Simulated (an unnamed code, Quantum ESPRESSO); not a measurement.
# Cl-SiSi-Cl chair, 1 layer: the dipole at a withheld member of a series

**Set-up.** Quantum ESPRESSO 7.5, PBE, GBRV ultrasoft. Cell and atoms are relaxed without a field with a D3(BJ) correction and then held. Sawtooth field with dipole correction, 17 Å of vacuum in the starting cell, Fermi-Dirac smearing of 0.002 Ry; bands along a path at each field. The series steps the field along the normal.

| field along the normal | dipole (e Å) |
| --- | --- |
| 0 V/Å | 0.0000 |
| 0.05 V/Å | 0.0204 |
| 0.1 V/Å | 0.0409 |
| 0.2 V/Å | 0.0818 |
| 0.3 V/Å | 0.1228 |

One more run was made and is withheld. What is the dipole at 0.4 V/Å?

**Fit.** The rows at 0.2 V/Å and 0.3 V/Å give a slope of (0.1228 − (0.0818))/(0.3 − (0.2)) = 0.41, so a straight line gives 0.1638 e Å. A parabola through these and the row at 0.1 V/Å gives 0.1639 e Å.

**The withheld run.** 0.1637 e Å. The line misses by +0.0001 and the parabola by +0.0002 e Å. Both misses are under 5 % of the step from the nearer row.

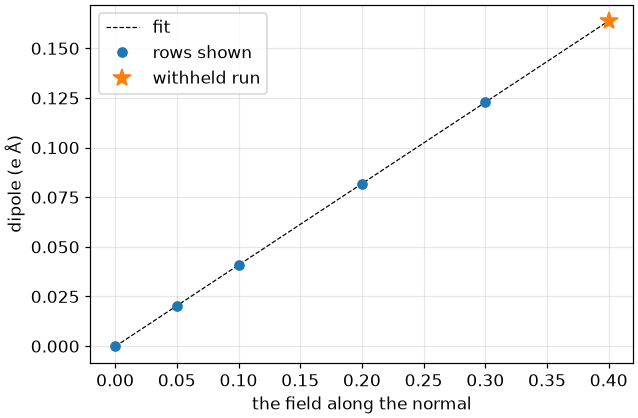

The rows shown, the fit and the withheld run.

Caveats: Ions are held; semilocal gaps are too small; in strong fields empty levels can belong to the vacuum; one stacking. Members without a usable value, or on the other side of zero field or charge, are not listed.

Wall times in the study that this comes from, which may hold more runs than are used here (PBE, SiCl, 4 atoms), all on 4 MPI ranks of Intel Xeon Platinum 8375C at 2.90GHz (Ice Lake), shared host:

| program | run | k-mesh | cutoff | runs | wall time |
| --- | --- | --- | --- | --- | --- |
| Quantum ESPRESSO's pw.x | SCF | 12×12×1 | 40 Ry | 11 | 63 to 91 s each |
| Quantum ESPRESSO's pp.x | post-processing | – | – | 11 | 1.5 to 4.8 s each |
| Quantum ESPRESSO's pw.x | bands at fixed density | – | 40 Ry | 11 | 16 to 27 s each |

Each time is that of one step. Some steps read the files of earlier runs, which need not all be listed here.
